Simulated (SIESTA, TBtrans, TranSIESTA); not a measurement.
# Green-function transport: 2 W atoms in a Ga chain

Wanted: T(E) and the current-voltage curve of 2 W atoms in a Ga chain. The current runs along the third cell vector; the first and last atoms are layers of the leads.

Calculated with SIESTA 5.4.2, TranSIESTA 5.4.2 and TBtrans 5.4.2; PBEsol, numerical atomic orbitals (DZP), PseudoDojo norm-conserving files converted to PSML; Green functions with half-infinite leads, in the first sound run; inputs show where later runs differ.

## Step 1: The starting structure

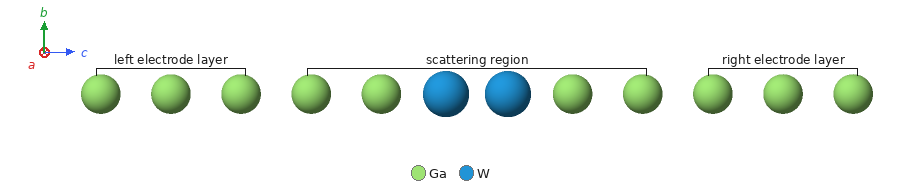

Start, viewed from the side, with the c axis across the page; gallium green, tungsten blue.

The cell holds 12 atoms: 10 Ga and 2 W. Cell: a = 9.000 Å, b = 9.000 Å, c = 29.901 Å, α = 90.0°, β = 90.0°, γ = 90.0°. Regions: left electrode layer, 3 atoms (3 Ga); scattering region, 6 atoms (4 Ga and 2 W); right electrode layer, 3 atoms (3 Ga). Vacuum lies along a and b. The structure's axis is c.

Structure file:

```xyz
12
Lattice="9.0000 0.0000 0.0000 0.0000 9.0000 0.0000 0.0000 0.0000 29.9010" Properties=species:S:1:pos:R:3
Ga    4.5000    4.5000    1.2750
Ga    4.5000    4.5000    3.8250
Ga    4.5000    4.5000    6.3750
Ga    4.5000    4.5000    8.9250
Ga    4.5000    4.5000   11.4750
W     4.5000    4.5000   13.8255
W     4.5000    4.5000   16.0755
Ga    4.5000    4.5000   18.4260
Ga    4.5000    4.5000   20.9760
Ga    4.5000    4.5000   23.5260
Ga    4.5000    4.5000   26.0760
Ga    4.5000    4.5000   28.6260
```

## Step 2: Bulk run of the lead

The half-infinite leads enter through self-energies, which come from the Hamiltonian of one bulk principal layer. This run also gives the lead's Fermi level, to which the junction is matched.

Input file ELEC.fdf:

```
SystemLabel ELEC
NumberOfAtoms 3
NumberOfSpecies 2
%block ChemicalSpeciesLabel
  1 31 Ga
  2 74 W
%endblock ChemicalSpeciesLabel
LatticeConstant 1.0 Ang
%block LatticeVectors
  9.000000 0.000000 0.000000
  0.000000 9.000000 0.000000
  0.000000 0.000000 7.650000
%endblock LatticeVectors
AtomicCoordinatesFormat Ang
%block AtomicCoordinatesAndAtomicSpecies
  4.500000 4.500000 1.275000 1
  4.500000 4.500000 3.825000 1
  4.500000 4.500000 6.375000 1
%endblock AtomicCoordinatesAndAtomicSpecies
XC.Functional GGA
XC.Authors PBEsol
PAO.BasisSize DZP
PAO.EnergyShift 0.01 Ry
PAO.SplitNorm 0.15
Mesh.Cutoff 300 Ry
ElectronicTemperature 300 K
Spin non-polarized
MaxSCFIterations 200
SCF.MustConverge true
SCF.DM.Tolerance 0.0001
SCF.H.Tolerance 0.001 eV
SCF.Mixer.Method Pulay
SCF.Mixer.Weight 0.1
SCF.Mixer.History 10
WriteMullikenPop 1
%block kgrid.MonkhorstPack
  1 0 0 0.0
  0 1 0 0.0
  0 0 40 0.0
%endblock kgrid.MonkhorstPack
Diag.ParallelOverK true
TS.HS.Save true
TS.DE.Save true
```

Launch:

```bash
$ OMP_NUM_THREADS=1 mpirun -n 4 siesta ELEC.fdf > main.lead.out
```

What it wrote:

```text
[set-up: chosen lines alone; mixer, timer, moment and ruler lines and repeats of a warning are left out throughout]
                           *  WELCOME TO SIESTA  *
reinit: Reading from file ELEC.fdf
reinit: System Label: ELEC
Semicore shell(s) with 10 electrons included in the valence for Ga
Semicore shell(s) with  8 electrons included in the valence for W
%block PAO.Basis                 # Define Basis set
# WARNING: This information might be incomplete!
Ga                    4                    # Species label, number of l-shells
 n=4   0   2                         # n, l, Nzeta
   5.738      4.126
   1.000      1.000
 n=4   1   2                         # n, l, Nzeta
   7.890      5.801
   1.000      1.000
 n=3   2   1                         # n, l, Nzeta
   3.094
   1.000
 n=4   2   1                         # n, l, Nzeta
   7.890
   1.000
W                     5                    # Species label, number of l-shells
 n=5   0   1                         # n, l, Nzeta
   2.777
   1.000
 n=6   0   2                         # n, l, Nzeta
   6.655      4.917
   1.000      1.000
 n=5   1   1                         # n, l, Nzeta
   3.293
   1.000
 n=6   1   1                         # n, l, Nzeta
   6.655
   1.000
 n=5   2   2                         # n, l, Nzeta
   5.635      3.909
   1.000      1.000
%endblock PAO.Basis
siesta: System type = chain
initatomlists: Number of atoms, orbitals, and projectors:      3    54    54
redata: Spin configuration                          = none
redata: Mesh Cutoff                                 =   300.0000 Ry
redata: Max. number of SCF Iter                     =      200
Total number of electrons:    39.000000
siesta: k-grid: Number of k-points = 21
Attempting to read DM from file... Failed...
InitMesh: MESH = 96 x 96 x 80 = 737280
InitMesh: Mesh cutoff (required, used) =   300.000   302.245 Ry
[...]
iscf     Eharris(eV)        E_KS(eV)     FreeEng(eV)     dDmax    Ef(eV) dHmax(eV)
   scf:    1    -6226.409647    -6224.299552    -6224.311872  0.975829 -3.331627  2.491953
   scf:    2    -6224.356730    -6224.328525    -6224.340666  0.011547 -3.392627  2.136076
   scf:    3    -6224.450667    -6224.396192    -6224.408215  0.048967 -3.710464  0.280241
   scf:    4    -6224.393117    -6224.395229    -6224.407976  0.015808 -3.789129  0.279267
   scf:    5    -6224.399761    -6224.397812    -6224.409736  0.008381 -3.707860  0.012118
   scf:    6    -6224.397823    -6224.397817    -6224.409736  0.000331 -3.707064  0.015863
   scf:    7    -6224.397753    -6224.397786    -6224.409743  0.000217 -3.709897  0.006689
   scf:    8    -6224.397734    -6224.397760    -6224.409744  0.000155 -3.711864  0.000196
   scf:    9    -6224.397760    -6224.397760    -6224.409744  0.000002 -3.711887  0.000146
SCF Convergence by DM+H criterion
max |DM_out - DM_in|         :     0.0000017724
max |H_out - H_in|      (eV) :     0.0001457020
SCF cycle converged after 9 iterations
[...]
siesta: E_KS(eV) =            -6224.3978
[...]
Max    0.000210    constrained
[...]
siesta: Final energy (eV):
siesta:  Band Struct. =    -610.689709
siesta:       Kinetic =    5134.827870
siesta:       Hartree =    4595.735252
siesta:         Edftu =       0.000000
siesta:       Eso     =       0.000000
siesta:    Ext. field =       0.000000
siesta:         Exch. =   -1591.849531
siesta:         Corr. =     -94.514666
siesta:     Bulk bias =       0.000000
siesta:   Exch.-corr. =   -1686.364196
siesta:  Ion-electron =  -13847.617077
siesta:       Ion-ion =    -420.979608
siesta:       Ekinion =       0.000000
siesta: D3 dispersion =       0.000000
siesta:         Total =   -6224.397760
siesta:         Fermi =      -3.711887
[...]
WARNING: BASIS_ENTHALPY and BASIS_HARRIS_ENTHALPY files are deprecated. They will be removed in future releases.
[...]
Mulliken Atomic Populations:
Atom #   charge [q] valence [e]  Species
     1     0.000000   13.000000  Ga
     2    -0.000001   13.000001  Ga
     3     0.000000   13.000000  Ga
--------------------
 Total     0.000000
[...]
Job completed
Job completed
```

Wall time 5 s (4 MPI ranks of Arm Neoverse V1, shared host); peak memory 0.78 GiB.

Numbers from this step:

```yaml
free_energy: -6224.4097 eV
fermi_energy: -3.712 eV
orbitals: 54
largest_coupling_past_the_next_principal_layer: 9.33e-13 eV
```

SIESTA lists orbital radii in bohr. The longest on the lead's atoms, 7.89 bohr, is 4.18 Å, so two such orbitals overlap up to 8.35 Å; the nearest atoms of layers two apart are 10.20 Å apart. The projectors of the pseudopotentials let the Hamiltonian reach a little farther than the overlap.

A principal layer may touch only the next one. The stored Hamiltonian's elements past the next layer are 9.3e-13 eV at most, small enough to leave out.

## Step 3: The junction at zero bias

This step: PBEsol, numerical atomic orbitals (DZP), PseudoDojo norm-conserving files converted to PSML; open system by non-equilibrium Green functions (TranSIESTA 5.4.2).

The scattering region is made self-consistent with the leads attached; the density comes from a contour in the complex plane, and the charge is free to flow in or out.

Input file DEV.fdf:

```
SystemLabel DEV
NumberOfAtoms 12
NumberOfSpecies 2
%block ChemicalSpeciesLabel
  1 31 Ga
  2 74 W
%endblock ChemicalSpeciesLabel
LatticeConstant 1.0 Ang
%block LatticeVectors
  9.000000 0.000000 0.000000
  0.000000 9.000000 0.000000
  0.000000 0.000000 29.901000
%endblock LatticeVectors
AtomicCoordinatesFormat Ang
%block AtomicCoordinatesAndAtomicSpecies
  4.500000 4.500000 1.275000 1
  4.500000 4.500000 3.825000 1
  4.500000 4.500000 6.375000 1
  4.500000 4.500000 8.925000 1
  4.500000 4.500000 11.475000 1
  4.500000 4.500000 13.825500 2
  4.500000 4.500000 16.075500 2
  4.500000 4.500000 18.426000 1
  4.500000 4.500000 20.976000 1
  4.500000 4.500000 23.526000 1
  4.500000 4.500000 26.076000 1
  4.500000 4.500000 28.626000 1
%endblock AtomicCoordinatesAndAtomicSpecies
XC.Functional GGA
XC.Authors PBEsol
PAO.BasisSize DZP
PAO.EnergyShift 0.01 Ry
PAO.SplitNorm 0.15
Mesh.Cutoff 300 Ry
ElectronicTemperature 300 K
Spin non-polarized
MaxSCFIterations 200
SCF.MustConverge true
SCF.DM.Tolerance 0.002
SCF.H.Tolerance 0.03 eV
TS.SCF.DM.Tolerance 0.0001
TS.SCF.H.Tolerance 2.205e-04 Ry
SCF.Mixer.Method Pulay
SCF.Mixer.Weight 0.1
SCF.Mixer.History 10
WriteMullikenPop 1
%block kgrid.MonkhorstPack
  1 0 0 0.0
  0 1 0 0.0
  0 0 6 0.0
%endblock kgrid.MonkhorstPack
%block TS.Elecs
  Left
  Right
%endblock TS.Elecs
%block TS.Elec.Left
  HS ELEC.TSHS
  DM-init bulk
  chemical-potential Left
  semi-inf-direction -A3
  electrode-position 1
  bulk true
  Eta 0.0001 eV
  Out-of-core true
  tbt.Out-of-core false
%endblock TS.Elec.Left
%block TS.Elec.Right
  HS ELEC.TSHS
  DM-init bulk
  chemical-potential Right
  semi-inf-direction +A3
  electrode-position end -1
  bulk true
  Eta 0.0001 eV
  Out-of-core true
  tbt.Out-of-core false
%endblock TS.Elec.Right
%block TS.ChemPots
  Left
  Right
%endblock TS.ChemPots
%block TS.ChemPot.Left
  mu V/2
  contour.eq
    begin
      C-Left
      T-Left
    end
%endblock TS.ChemPot.Left
%block TS.Contour.C-Left
  part circle
  from -100.0 eV + V/2 to -10 kT + V/2
  points 40
  method g-legendre
%endblock TS.Contour.C-Left
%block TS.Contour.T-Left
  part tail
  from prev to inf
  points 10
  method g-fermi
%endblock TS.Contour.T-Left
%block TS.ChemPot.Right
  mu -V/2
  contour.eq
    begin
      C-Right
      T-Right
    end
%endblock TS.ChemPot.Right
%block TS.Contour.C-Right
  part circle
  from -100.0 eV - V/2 to -10 kT - V/2
  points 40
  method g-legendre
%endblock TS.Contour.C-Right
%block TS.Contour.T-Right
  part tail
  from prev to inf
  points 10
  method g-fermi
%endblock TS.Contour.T-Right
TS.Elecs.Neglect.Principal true
TS.Contours.Eq.Pole 2.5 eV
%block TS.Contours.nEq
  neq
%endblock TS.Contours.nEq
%block TS.Contour.nEq.neq
  part line
  from -|V|/2 - 5 kT to |V|/2 + 5 kT
  delta 0.02 eV
  method mid-rule
%endblock TS.Contour.nEq.neq
SaveElectrostaticPotential true
DM.UseSaveDM true
SolutionMethod transiesta
TS.Voltage 0 eV
TS.SCF.dQ.Converge false
TS.Contours.nEq.Eta 0.005 eV
```

Launch:

```bash
$ OMP_NUM_THREADS=1 mpirun -n 4 siesta DEV.fdf > main.scf0.out
```

What it wrote:

```text
[set-up: chosen lines alone; mixer, timer, moment and ruler lines and repeats of a warning are left out throughout]
                           *  WELCOME TO SIESTA  *
reinit: Reading from file DEV.fdf
reinit: System Label: DEV
Semicore shell(s) with 10 electrons included in the valence for Ga
Semicore shell(s) with  8 electrons included in the valence for W
# WARNING: This information might be incomplete!
siesta: System type = chain
initatomlists: Number of atoms, orbitals, and projectors:     12   218   244
redata: Spin configuration                          = none
redata: Mesh Cutoff                                 =   300.0000 Ry
redata: Max. number of SCF Iter                     =      200
Total number of electrons:   158.000000
siesta: k-grid: Number of k-points = 4
ts: Voltage                                         =    0.0000 Volts
ts: Electronic temperature                          =  300.000000 K
ts: Solution method                                 =    BTD
ts:           >> Electrodes <<
ts: >> Left
ts:   Semi-infinite direction for electrode         = negative wrt. E3
ts:   Chemical shift                                =    0.000000 eV
ts:   Electronic temperature                        =  300.000000 K
ts:   Bulk H, S in electrode region                 =    T
ts: >> Right
ts:   Semi-infinite direction for electrode         = positive wrt. E3
ts:   Chemical shift                                =    0.000000 eV
ts:   Electronic temperature                        =  300.000000 K
ts:   Bulk H, S in electrode region                 =    T
ts:            >> Residual contour <<
ts:    Number of poles                              =   16
ts:          >> Equilibrium contour <<
 Left principal cell is extending out with 64 elements:
    Atom 3 connects with atom 1
    Orbital 52 connects with orbital 16
    Hamiltonian value: |H(52,124)|@R=2 =  0.933E-12 eV
    Overlap          :  S(52,124)|@R=2 =   0.00
 Right principal cell is extending out with 64 elements:
    Atom 1 connects with atom 3
    Orbital 16 connects with orbital 52
    Hamiltonian value: |H(16,214)|@R=-2 =  0.933E-12 eV
    Overlap          :  S(16,214)|@R=-2 =   0.00
Attempting to read DM, EDM from TSDE file... Failed...
Attempting to read DM from file... Failed...
transiesta: Initialization run using siesta
InitMesh: MESH = 96 x 96 x 320 = 2949120
InitMesh: Mesh cutoff (required, used) =   300.000   314.456 Ry
[...]
iscf     Eharris(eV)        E_KS(eV)     FreeEng(eV)     dDmax    Ef(eV) dHmax(eV)
   scf:    1   -24631.979901   -24782.397887   -24782.431810  1.076916 -3.070969 56.362471
   scf:    2   -23154.349218   -24404.563157   -24404.569911  2.400778 -5.572073130.398815
   scf:    3   -24988.020819   -24838.495678   -24838.554097  1.259138 -3.561605 24.258208
   scf:    4   -24799.422852   -24820.656680   -24820.708251  0.069870 -3.611327 33.538330
   scf:    5   -24034.019833   -24640.585137   -24640.614943  1.323436 -2.733226 90.561140
   scf:    6   -24746.239146   -24695.483260   -24695.529281  0.054396 -2.819479 78.671497
   scf:    7   -24791.920278   -24846.534544   -24846.569661  1.089849 -3.446040  9.045101
   scf:    8   -24754.501698   -24820.573576   -24820.599512  0.265174 -3.272877 31.894396
   scf:    9   -24580.110403   -24726.542648   -24726.653013  0.864509 -2.905486 69.066055
   scf:   10   -24840.230314   -24852.290891   -24852.339710  0.816744 -3.502618  8.482704
   scf:   11   -24851.163519   -24853.131019   -24853.183850  0.096384 -3.493794 10.990860
   scf:   12   -24856.707665   -24855.523390   -24855.574100  0.048166 -3.525338  6.892717
[... 37 further cycles ...]
ts-scf:    5   -28879.402184   -28879.321504   -28879.321504  0.011683 -3.780080  0.262420
ts-q:         D        E1        C1        E2        C2         dQ
ts-q:    79.182    38.178     0.818    38.178     0.818 -0.336E-02
ts-scf:    6   -28879.217352   -28879.270727   -28879.270727  0.005321 -3.780080  0.035179
ts-q:    79.192    38.178     0.817    38.178     0.817  0.308E-02
ts-scf:    7   -28879.260903   -28879.266084   -28879.266084  0.004430 -3.780080  0.170307
ts-q:    79.189    38.178     0.817    38.178     0.817  0.640E-03
ts-scf:    8   -28879.250547   -28879.258400   -28879.258400  0.001825 -3.780080  0.125008
ts-q:    79.162    38.178     0.818    38.178     0.818 -0.246E-01
ts-scf:    9   -28879.093104   -28879.180134   -28879.180134  0.011179 -3.780080  0.332925
ts-q:    79.171    38.178     0.817    38.178     0.817 -0.167E-01
ts-scf:   10   -28879.232465   -28879.206742   -28879.206742  0.005753 -3.780080  0.112894
ts-q:    79.233    38.178     0.818    38.178     0.818  0.464E-01
ts-scf:   11   -28879.652084   -28879.438711   -28879.438711  0.015083 -3.780080  0.610047
ts-q:    79.189    38.178     0.817    38.178     0.817  0.106E-02
ts-scf:   12   -28879.100247   -28879.273904   -28879.273904  0.010917 -3.780080  0.082179
ts-q:    79.175    38.178     0.817    38.178     0.817 -0.127E-01
ts-scf:   13   -28879.167313   -28879.221458   -28879.221458  0.003429 -3.780080  0.080881
ts-q:    79.182    38.178     0.817    38.178     0.817 -0.539E-02
ts-scf:   14   -28879.276955   -28879.249113   -28879.249113  0.001886 -3.780080  0.008555
ts-q:    79.181    38.178     0.817    38.178     0.817 -0.631E-02
ts-scf:   15   -28879.242035   -28879.245602   -28879.245602  0.000248 -3.780080  0.002387
ts-q:    79.181    38.178     0.817    38.178     0.817 -0.615E-02
ts-scf:   16   -28879.246819   -28879.246206   -28879.246206  0.000043 -3.780080  0.000273
SCF Convergence by DM+H criterion
max |DM_out - DM_in|         :     0.0000432446
max |H_out - H_in|      (eV) :     0.0002726068
     Q(TS) - Q(dev)          :    -0.0061468470
SCF cycle converged after 16 iterations
[...]
siesta: E_KS(eV) =           -24858.7309
[...]
Max    5.797866    constrained
[...]
Max    5.797866    constrained
[...]
transiesta: Charge distribution, target =    158.00000
Total charge                  [Q]  :    157.99385
Device                        [D]  :     79.18149
Left                          [E1] :    38.17787
Left                 / device [C1] :     0.81725
Right                         [E2] :    38.17787
Right                / device [C2] :     0.81725
Other                         [O]  :      0.82213
Excess charge                [dQ]  : -6.14685E-03
[...]
siesta: Final energy (eV):
siesta:  Band Struct. =   -2911.616138
siesta:       Kinetic =   18233.613764
siesta:       Hartree =   18306.460256
siesta:         Edftu =       0.000000
siesta:       Eso     =       0.000000
siesta:    Ext. field =       0.000000
siesta:         Exch. =   -6134.248837
siesta:         Corr. =    -377.467621
siesta:     Bulk bias =       0.000000
siesta:   Exch.-corr. =   -6511.716458
siesta:  Ion-electron =  -53513.752615
siesta:       Ion-ion =   -1373.335834
siesta:       Ekinion =       0.000000
siesta: D3 dispersion =       0.000000
siesta:         Total =  -24858.730887
ts:         E-dN  =       0.000000
ts:     Band Stru =   -1693.145962
ts:       Kinetic =    7967.280260
ts:      Ion-elec =  -47267.934430
ts:         Total =  -28879.246206
siesta:         Fermi =      -3.780080
siesta: Atomic forces (eV/Ang):
siesta:      1   -0.000000   -0.000000    0.002587
siesta:      2   -0.000000   -0.000000   -0.024767
siesta:      3   -0.000000    0.000000   -0.003077
siesta:      4    0.000000    0.000000    0.220146
siesta:      5   -0.000000    0.000000   -2.371826
siesta:      6   -0.000000    0.000000    5.797858
siesta:      7    0.000000   -0.000000   -5.797866
siesta:      8    0.000000   -0.000000    2.371837
siesta:      9   -0.000000    0.000000   -0.220143
siesta:     10    0.000000   -0.000000    0.003073
siesta:     11    0.000000    0.000000    0.024766
siesta:     12   -0.000000    0.000000   -0.002588
siesta: ----------------------------------------
siesta:    Tot    0.000000    0.000000    0.000000
[...]
WARNING: BASIS_ENTHALPY and BASIS_HARRIS_ENTHALPY files are deprecated. They will be removed in future releases.
[...]
Mulliken Atomic Populations:
Atom #   charge [q] valence [e]  Species
     1     0.000000   13.000000  Ga
     2    -0.001263   13.001263  Ga
     3     0.003706   12.996294  Ga
     4     0.001298   12.998702  Ga
     5    -0.174091   13.174091  Ga
     6     0.173423   13.826577  W
     7     0.173422   13.826578  W
     8    -0.174093   13.174093  Ga
     9     0.001300   12.998700  Ga
    10     0.003706   12.996294  Ga
    11    -0.001263   13.001263  Ga
    12     0.000000   13.000000  Ga
--------------------
 Total     0.006147
[...]
dhscf: Vacuum level (max, mean) =    0.049582    0.005047 eV
[...]
Job completed
Job completed
```

Wall time 65 s (4 MPI ranks); peak memory 1.2 GiB.

This step gave:

| Item | Value |
| --- | --- |
| orbitals | 218 |
| excess charge of the open region | -0.00615 e |

The open region is not held to a fixed charge; it ends 0.0062 electron under neutrality, which is small. The largest force on an atom between the electrode layers and over 3 Å from them is 5.8 eV/Å, so this geometry lies far from its minimum at this level.

(Part 1 of 4 ends here.)

[Logs are printed without paths, hosts, clocks, repeated set-up lines and the standing remarks that a program may print on its own settings, such as how far it seeks lower states.]

[Hosts, paths, dates, database ids (printed as entryN), source tags and the programs' standing remarks are cut or masked in the printed files.]

[The hand estimate by Mott's formula is printed only where it lies within 25 % of the full integral.]
